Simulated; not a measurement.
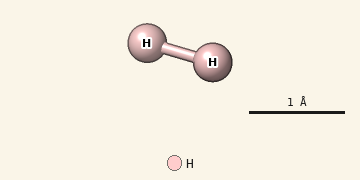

**Figure 1.** The structure as given in the input (ball-and-stick view, seen at a tilt).

Single-point calculation of H₂

System: H₂.
Method: B3LYP/cc-pVTZ, RKS, dispersion D3(BJ)-ATM.

Input file:
```yaml
basis:
  gaussian:
    orbitals: cc-pVTZ
    ghost_atoms: [{symbol: H, position_ang: [-0.671020, 0.132410, -1.480090]}, {symbol: H, position_ang: [-1.360730, 0.477410, -1.393570]}]
crystal:
  periodic: [false, false, false]
  atoms:
    - {symbol: H, position_ang: [1.706930, -0.626180, 2.798900]}
    - {symbol: H, position_ang: [1.724070, -0.403630, 2.053830]}
magnetization:
  spin_polarized: false
  initial_magnetization: 0
hamiltonian:
  xc: {name: B3LYP}
  dispersion: d3bjatm
```

Hardware: 1 thread of Intel Xeon @ 2.70GHz, 189 GiB of memory available, shared host.

Command:
```bash
dft run in.yaml --threads 1 --pin off --max-ram 2610MiB --events-out events.jsonl --progress --plain --runs-dir runs
```

Log:
```
Functional definition: B3LYP
  name "B3LYP"
  parameter a0 = 0.2
  parameter ax = 0.72
  parameter ac = 0.81
  exchange = (1 - a0 - ax)*slater_x + ax*b88_x + a0*exact_x
  correlation = (1 - ac)*vwn_rpa_c + ac*lyp_c
210 factors; their error is unknown
mean field evaluation 1: about -31.9422 eV, gradient 6.6e0 eV
mean field evaluation 2: about -32.0826 eV, gradient 1.4e0 eV
mean field evaluation 4: about -32.0888 eV, gradient 1.2e-1 eV
mean field evaluation 8: about -32.0888 eV, gradient 7.6e-5 eV
mean field -32.08880982 eV, -1.1792420104 hartree, gradient 7.6e-5 eV, S^2 0.000000; 0 other end points of the search recorded, 0 dependent functions left out
reference -32.08895221 eV, -1.1792472431 hartree; 1, 1 occupied and 55, 55 virtual orbitals, 210 factors
Total energy: -32.09290760 eV, -1.1793926009 hartree
```

Key numbers:

- outcome: converged
- total energy: −1.179393 hartree
- SCF energy: −1.179247 hartree
- dispersion energy: −0.000145 hartree
- basis functions: 56
- SCF solution under orbital rotations: stable
- peak memory: 0.081 GiB

Cost: the run behind this (2 atoms in its input) needed 0.19 s (wall time) on one thread of Intel Xeon at 2.7 GHz. The machine was shared, and the program was a development build.
